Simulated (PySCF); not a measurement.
# C6H8Ge: excited-state calculation

C6H8Ge, SMILES C#[C][GeH]1[CH2]C=C[CH2]1, computed with TDDFT HF/def2-SVPD, vertical, gas phase, core orbitals frozen in the response (PySCF 2.14.0).

The geometry comes from this level: GFN2-xTB. It belongs to a series of runs on one base structure; here: HF/def2-SVPD; 12 states; guess atom; level_shift 0.2.

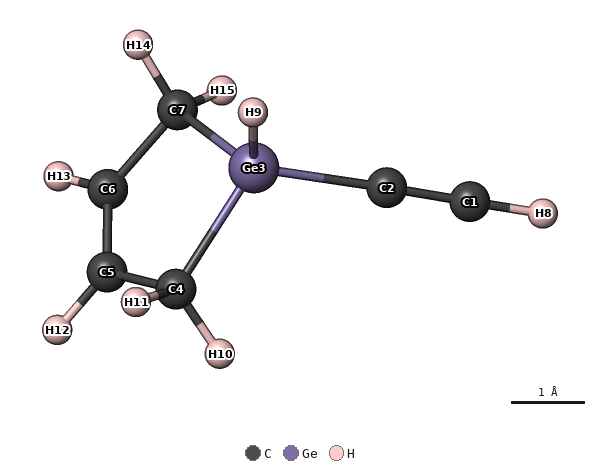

The structure as given in the input (ball-and-stick view, seen at a tilt; atoms are numbered from 1 in the order of the input). Sticks mark near contacts. Bond lengths as drawn: C–C 1.20 to 1.50 Å, C–Ge 1.90 to 1.99 Å, C–H 1.05 to 1.09 Å and Ge–H 1.51 Å.

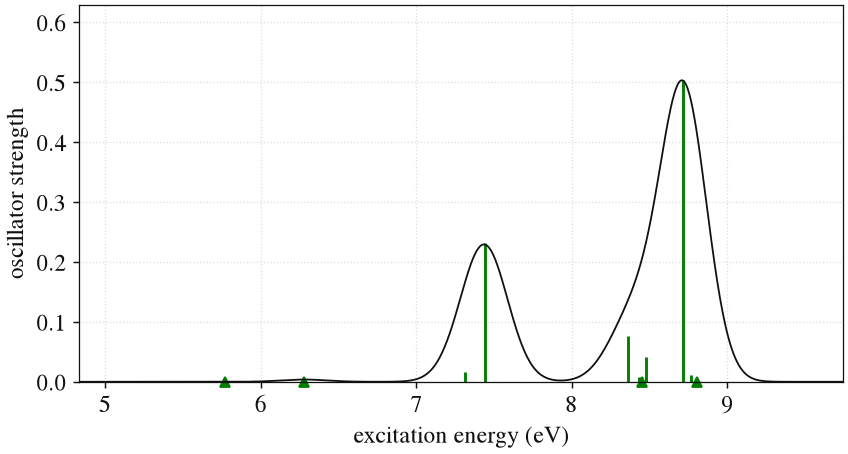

Computed excitations as sticks (degenerate states added up, dark ones marked on the axis), with a Gaussian envelope of 0.35 eV full width at half maximum, scaled to the tallest. Of the 12 states the lowest lies at 5.77 eV (f = 0.000); the strongest line is at 8.72 eV, or 142 nm (f = 0.503).

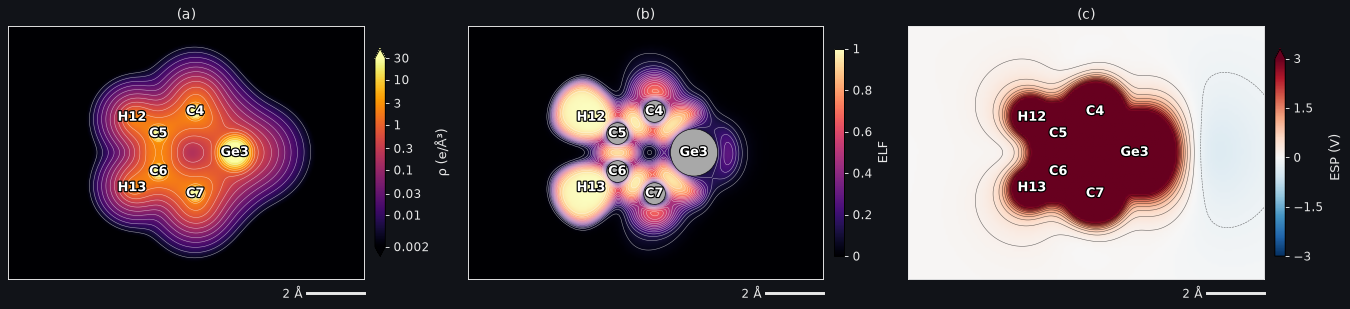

(a) total electron density; (b) ELF; (c) molecular electrostatic potential on the plane of atoms Ge3, C7 and C6. Grey discs, where drawn, cover atomic cores. The section cuts through Ge, C and H sites. C–H (1.08 Å): ρ at the midpoint is about 2 e/Å³; the ELF climbs to about 1 towards the hydrogen, as it does in any bond to H; a covalent bond by its length. C–C (1.32 Å): ρ is about 2.4 e/Å³ halfway; the ELF peaks at about 0.95 between the atoms; a multiple bond by its length, whose ELF region spreads away from the axis. C–Ge (1.99 Å): ρ at the midpoint is about 0.87 e/Å³; the ELF peaks at about 0.95 in the valence shell of C, 0.7 Å from its nucleus, and is about 0.75 at the midpoint.

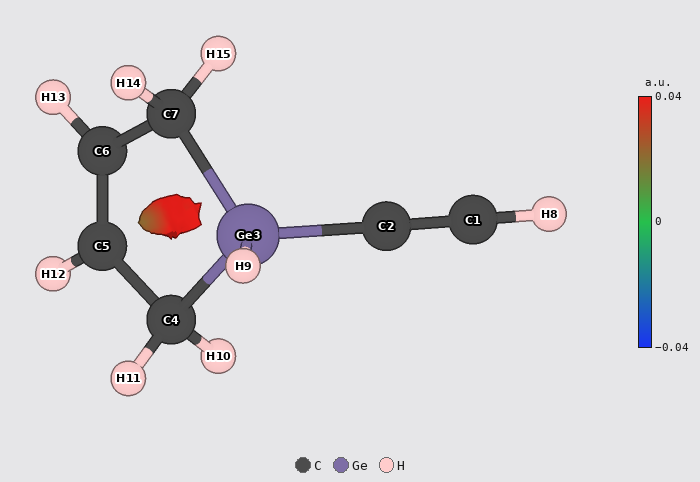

Non-covalent interaction (NCI) plot: the surface where the reduced density gradient is 0.5, for densities under 0.05 a.u., coloured by sign(λ₂)ρ; seen at a tilt.

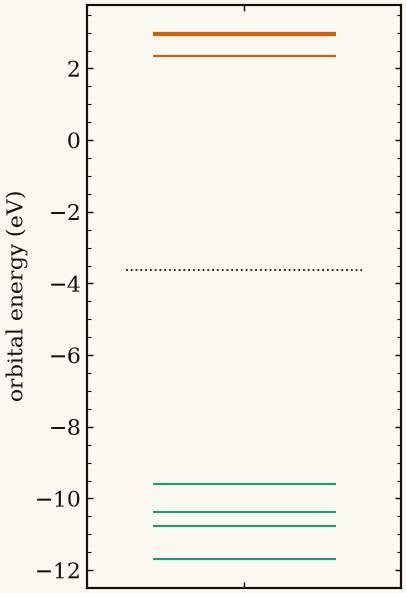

Orbital energies near the frontier; the dotted line parts filled from empty levels, and levels within 0.02 eV of each other stand side by side. Highest filled −9.59 eV, lowest empty 2.35 eV, 11.94 eV apart.

The input and output of the run follow.

## Input
```
{"job": {"kind": "uv", "xc": "HF", "basis": "def2-SVPD", "nstates": 12, "ntriplets": 2, "tda": false, "scf": {"guess": "atom", "level_shift": 0.2}}, "charge": 0, "multiplicity": 1}
C      3.118046    -1.451359     0.015682
C      2.121791    -0.891372     0.391011
Ge     0.520510    -0.008255     0.924714
C     -1.126432    -0.991471     0.405230
C     -1.766705    -0.073318    -0.593091
C     -1.220574     1.094414    -0.889329
C      0.054534     1.536650    -0.234918
H      3.994073    -1.941062    -0.303819
H      0.673703     0.293426     2.398203
H     -0.920014    -1.962710    -0.047754
H     -1.802467    -1.169913     1.243037
H     -2.685690    -0.402793    -1.058962
H     -1.672881     1.764437    -1.607960
H     -0.107057     2.459965     0.323950
H      0.814751     1.751352    -0.987908
```

The first line tells a small driver script what to run in PySCF; the rest is the geometry in Å.

Run as:
```bash
OMP_NUM_THREADS=1 python <driver script> task.json out
```

## The program's output
```
final grid: 123264 points
cycle   1  E = -2306.5922825059  dE =  3.153e+00  |g| = 5.996e-01  |ddm| = 7.233e+00
cycle   2  E = -2306.7126583407  dE = -1.204e-01  |g| = 1.957e-01  |ddm| = 1.958e+00
cycle   3  E = -2306.7275930437  dE = -1.493e-02  |g| = 8.324e-02  |ddm| = 8.687e-01
cycle   4  E = -2306.7300289174  dE = -2.436e-03  |g| = 2.253e-02  |ddm| = 3.939e-01
cycle   5  E = -2306.7303038506  dE = -2.749e-04  |g| = 7.445e-03  |ddm| = 1.569e-01
cycle   6  E = -2306.7303458052  dE = -4.195e-05  |g| = 2.444e-03  |ddm| = 5.895e-02
cycle   7  E = -2306.7303507846  dE = -4.979e-06  |g| = 9.511e-04  |ddm| = 1.814e-02
cycle   8  E = -2306.7303515090  dE = -7.243e-07  |g| = 3.077e-04  |ddm| = 7.415e-03
cycle   9  E = -2306.7303515979  dE = -8.894e-08  |g| = 1.166e-04  |ddm| = 2.581e-03
cycle  10  E = -2306.7303516128  dE = -1.488e-08  |g| = 5.420e-05  |ddm| = 1.057e-03
cycle  11  E = -2306.7303516169  dE = -4.161e-09  |g| = 2.708e-05  |ddm| = 4.659e-04
cycle  12  E = -2306.7303516183  dE = -1.356e-09  |g| = 1.349e-05  |ddm| = 1.780e-04
cycle  13  E = -2306.7303516186  dE = -3.538e-10  |g| = 6.020e-06  |ddm| = 6.556e-05
level shift removed, Fock matrix diagonalised once more
converged SCF energy = -2306.7303516186

Static polarisability (au): isotropic 89.620, principal 75.265 87.943 105.652

Singlet excitations
state   eV       nm        f      main configurations
  1   5.7729    214.8   0.00000   H-2->L+1 0.17, H-2->L+9 0.11, H-2->L+7 0.10
  2   6.2778    197.5   0.00394   H-2->L+8 0.17, H-2->L+4 0.13, H-1->L+1 0.12
  3   6.2796    197.4   0.00002   H-1->L+8 0.15, H-2->L+1 0.12, H-1->L+4 0.11
  4   7.3143    169.5   0.01573   H->L+2 0.46, H->L 0.38, H->L+3 0.08
  5   7.4425    166.6   0.23183   H->L+7 0.58, H->L+9 0.20, H->L+11 0.09
  6   8.3638    148.2   0.07630   H-1->L 0.71
  7   8.4347    147.0   0.00760   H->L+4 0.29, H->L 0.20, H->L+3 0.18
  8   8.4510    146.7   0.00243   H->L+1 0.80, H->L+5 0.09
  9   8.4818    146.2   0.04160   H-2->L 0.64, H-2->L+2 0.19
 10   8.7188    142.2   0.50339   H-1->L+1 0.65, H-3->L+1 0.10
 11   8.7664    141.4   0.01154   H-1->L+2 0.47, H-3->L 0.23
 12   8.8051    140.8   0.00011   H->L+5 0.80, H->L+1 0.09

Triplet excitations (Tamm-Dancoff, eV): 3.9206 4.4420
```

## Results in brief

- outcome: converged
- total energy: −2306.730352 hartree
- HOMO: −9.59 eV
- LUMO: 2.35 eV
- dipole moment: 0.27 D
- mean polarisability: 89.62 a.u.
- lowest singlet excitation: 5.77 eV
- hardware: 1 CPU thread, shared host
- wall time: 30 s
- peak memory: 0.78 GiB

## Remarks

Settings chosen away from the usual ones: HF/def2-SVPD; 12 states; guess atom; level_shift 0.2. Spin–orbit coupling is left out, which matters for the heavy atoms.

Hardware used: one thread of Arm Neoverse V2. The machine was shared with other jobs.
